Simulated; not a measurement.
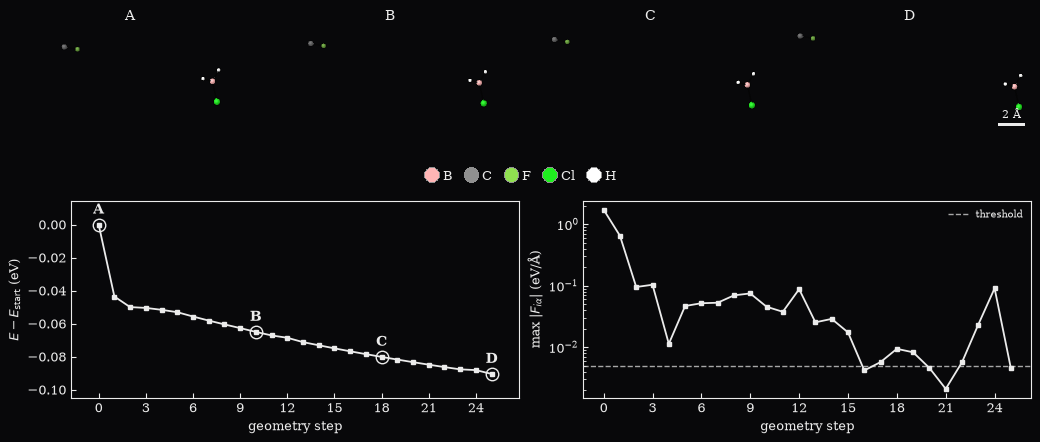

Frames of a relaxation of CH2BClF (charge +1), marked on the history of the run. Style: ball-and-stick. Shown at a tilt.



The calculation used RKS PBE0-D4/def2-TZVP. Set-up: force threshold 0.005 eV/Å; at most 200 steps.

### What happens along the run?

The largest moves after the best rigid fit, 4.25 Å, are those of C and F atoms. Largest moves by element: F 4.25 Å, C 4.22 Å, H 2.12 Å, B 2.11 Å, Cl 2.11 Å. Among the contacts that change: C–F 1.206 → 1.175 Å, B–H 1.220 → 1.196 Å, B–Cl 1.722 → 1.717 Å. The energy falls by 0.090 eV in 25 geometry steps. Largest force component: 1.7 eV/Å at the start, 0.0045 eV/Å at the end. The forces were under the threshold at step 16 (counted from 0), but the run went on from there. From step 0 to 10: C and F atoms move most (1.33 Å), energy −0.065 eV. From step 10 to 18: C and F atoms move most (1.56 Å), energy −0.015 eV. From step 18 to 25: C and F atoms move most (1.36 Å), energy −0.010 eV.

```
step  E − E(0), eV  largest force component, eV/Å
   0        0.0000                         1.7276
   1       -0.0435                         0.6504
   2       -0.0499                         0.0953
   3       -0.0504                         0.1037
   4       -0.0516                         0.0113
   5       -0.0530                         0.0467
   6       -0.0556                         0.0519
   7       -0.0581                         0.0528
   8       -0.0604                         0.0697
   9       -0.0627                         0.0749
  10       -0.0650                         0.0455
  11       -0.0671                         0.0376
  12       -0.0685                         0.0878
  13       -0.0711                         0.0254
  14       -0.0731                         0.0288
  15       -0.0749                         0.0174
  16       -0.0767                         0.0042
  17       -0.0784                         0.0057
  18       -0.0801                         0.0094
  19       -0.0817                         0.0082
  20       -0.0833                         0.0046
  21       -0.0848                         0.0021
  22       -0.0863                         0.0057
  23       -0.0876                         0.0234
  24       -0.0881                         0.0906
  25       -0.0904                         0.0045
```

Limits of the set-up: the start holds two separate molecules, 12.8 Å apart at their closest, whose relative position is a soft coordinate.

Cost: the PBE0-D4/def2-TZVP run behind this (6 atoms in its input) took 3.8 min of wall time on 2 threads of Arm Neoverse V1. The command was `dft run in.yaml --threads 2 --pin off --events-out ev --progress --plain --max-ram 4352MiB`. The host was shared with other jobs. The program was a development build.
